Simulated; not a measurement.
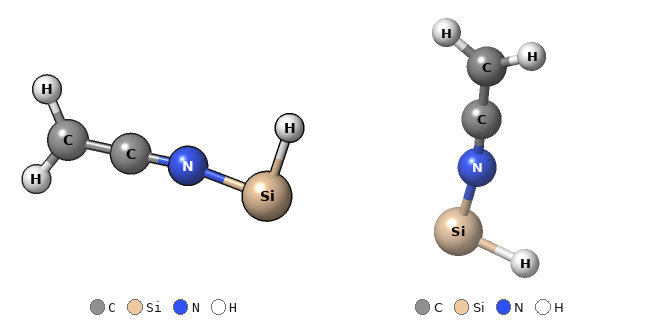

Two views of one molecule.

The geometry was computed by an optimisation with PBE-D4/def2-SVP. No frequency run is at hand to confirm it as a minimum.

Description:

Formula C2H3NSi. All atoms lie on one plane. Coordination, clear cases only: 1 C trigonal planar; 1 C linear; 1 Si bent.

Run time: the run behind this (7 atoms in its input) needed 28 s on 2 threads of Arm Neoverse V1. The host was shared, and the program was a development build.
